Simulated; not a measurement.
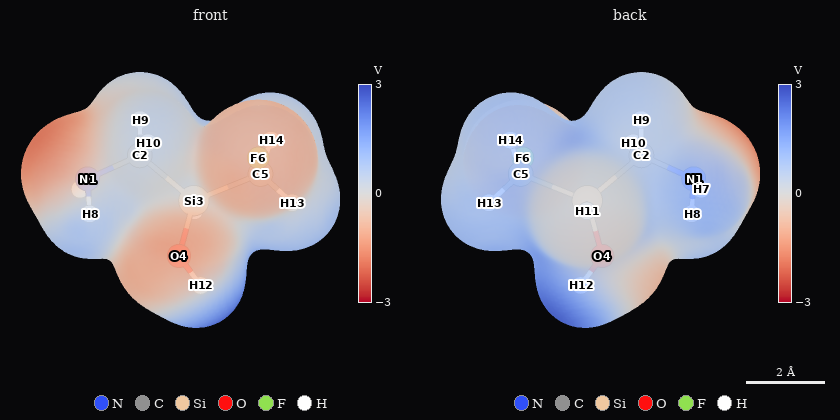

*C$_{2}$H$_{8}$FNOSi. The molecular electrostatic potential painted on the density surface at 0.002 e/bohr³, seen from the front and from behind; red is negative and blue positive.*

Computed with UKS revPBE-D4/cc-pVDZ.

```yaml
atoms:
  - { symbol: N, position_ang: [0.9138, -2.2524, 0.1852] }
  - { symbol: C, position_ang: [0.2501, -1.0758, 0.8054] }
  - { symbol: Si, position_ang: [-0.3601, 0.2237, -0.4442] }
  - { symbol: O, position_ang: [0.9977, 0.3868, -1.4821] }
  - { symbol: C, position_ang: [-0.8137, 1.8795, 0.4165] }
  - { symbol: F, position_ang: [0.2476, 2.2272, 1.2911] }
  - { symbol: H, position_ang: [0.2251, -2.7256, -0.4222] }
  - { symbol: H, position_ang: [1.6126, -1.8904, -0.4839] }
  - { symbol: H, position_ang: [-0.5848, -1.4241, 1.4503] }
  - { symbol: H, position_ang: [0.9670, -0.5732, 1.4902] }
  - { symbol: H, position_ang: [-1.5783, -0.2412, -1.2303] }
  - { symbol: H, position_ang: [0.8336, 0.9445, -2.2650] }
  - { symbol: H, position_ang: [-0.9748, 2.7202, -0.2979] }
  - { symbol: H, position_ang: [-1.7489, 1.7717, 1.0155] }
```

**Which sites attract a positive test charge, and which a negative one?**

A positive charge is drawn to the negative regions and a negative charge to the positive ones. The most negative region (about −1.8 V) lies over N1, the most positive (about +2.4 V) over H12. N1 is a likely acceptor of a hydrogen bond.

Cost: the revPBE-D4/cc-pVDZ relaxation behind this (14 atoms in its input) needed 91 s on 4 threads of Arm Neoverse N1, with a peak memory of 0.24 GiB. Command: `dft run input.yaml --threads 4 --pin off --max-ram 5120MiB --backend cpu --events-out ev --progress --plain --runs-dir out`. The host was shared, so the time is rough. The program was a development build.
